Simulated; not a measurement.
# Breaking a chain at one bond: linear Se chain

Runs of a linear Se chain, by PBE; each point is a run of its own. Both spins are treated alike. The vertical scale is logarithmic.

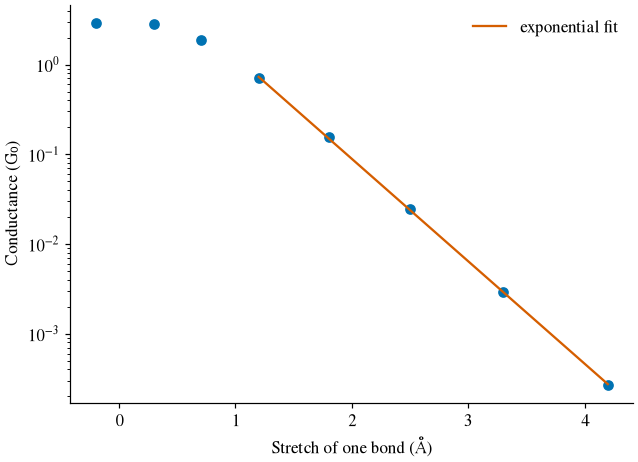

With the bond near its usual length the chain conducts 2.93 G₀; stretched by 4.2 Å it has 0.00027 G₀ left. Beyond 0.9 Å of stretch the conductance falls by a factor e for every 0.38 Å, which is a decay of β = 2.63 per Å. Single conductances are uncertain: the largest of the program's own error estimates, for steps of the potential in the leads, reaches 22 %, and others add to it.

```
Stretch of one bond (Å)  Conductance (G₀)
                   −0.2               2.9
                    0.3               2.8
                    0.7               1.9
                    1.2              0.70
                    1.8              0.16
                    2.5             0.024
                    3.3            0.0029
                    4.2           0.00027
```

Unless a measurement is named, the values are calculated.

Wall times in the study that this comes from, which may hold more runs than are used here (SCF, transmission and DOS, PBE, Se, 13 atoms, k-mesh 1×1×4, cutoff 420 eV): 8 runs, 25 to 32 s each, on 4 threads of Intel Xeon Platinum 8488C (Sapphire Rapids), shared host.
